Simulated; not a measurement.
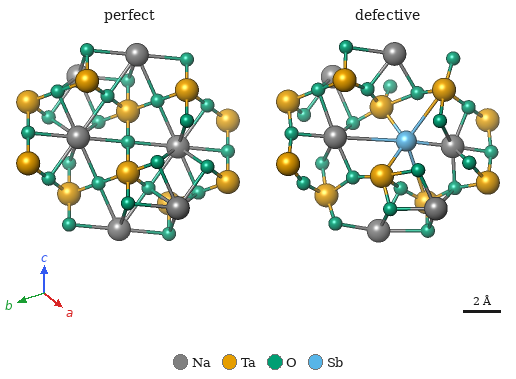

Left: perfect NaTaO₃. Right: the same region with one point defect, after relaxing the atoms in a supercell of 40 sites. A ball-and-stick model of the atoms within 6.0 Å of one point, in a slice 4.2 Å thick across the line of sight, seen from a free direction.

Method: DFT, PBEsol, PAW, plane waves. Settings: plane-wave cutoff 420 eV; k-point mesh 1 × 1 × 1; mesh shifted by (0.25, 0.25, 0.25); collinear spin. Fermi-Dirac smearing of 0.01 eV. The axes drawn are those of the host's conventional cell.

Question: Which defect is it?

Answer: An oxygen atom is replaced by antimony.

The charge state of the cell is 0.

Question: What does the relaxation do around it?

Answer: In the host the O atom has 2 Ta at 1.97 Å; the Sb atom ends with 2 Na at 2.60 to 3.08 Å, 2 Ta at 2.60 Å, 5 O at 2.70 to 2.87 Å. Of the host's atoms, a sodium atom moves furthest from its site, by 0.91 Å. The Sb atom itself moves 1.11 Å from where it was put. The cell's net moment is 1.00 μB.

Limits of the set-up: the periodic images lie only 7.9 Å apart, so the values are limited by the cell's size.

Time and hardware: the PBEsol relaxation behind this (40 atoms in its input) needed 1.9 min of wall time on 7 threads of Arm Neoverse V2. Command: `dft run in.yaml --threads 7 --pin off --max-ram 13300MiB --runs-dir r --events-out ev --progress --plain`. The machine was shared, so the time is rough. The program was a development build.
